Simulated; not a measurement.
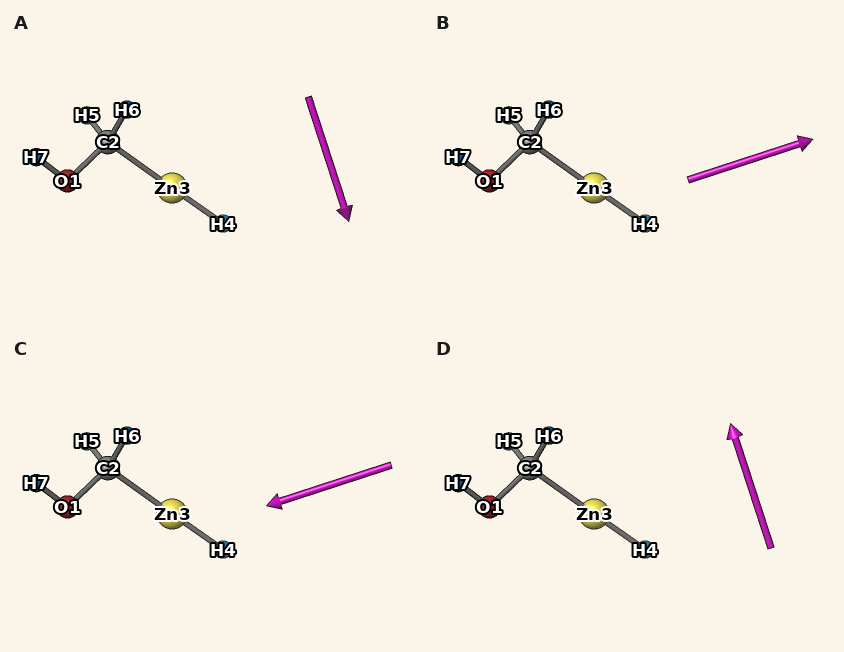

The same molecule four times, each with an arrow. The computed structure is the end point of a PBE-D4/def2-SVP optimisation. No frequency run is at hand to confirm it as a minimum. Method: RKS PBE-D4/def2-SVP.

### Which arrow points along the dipole moment, from the negative to the positive end?

D. The dipole moment is 1.68 D; it points from the side of H4 to the side of H5, H6 (the outermost atoms at the two ends).

Time and hardware: the run behind this (7 atoms in its input) took 13 s on 2 threads of Arm Neoverse V2. The host was shared with other jobs. The program was a development build.
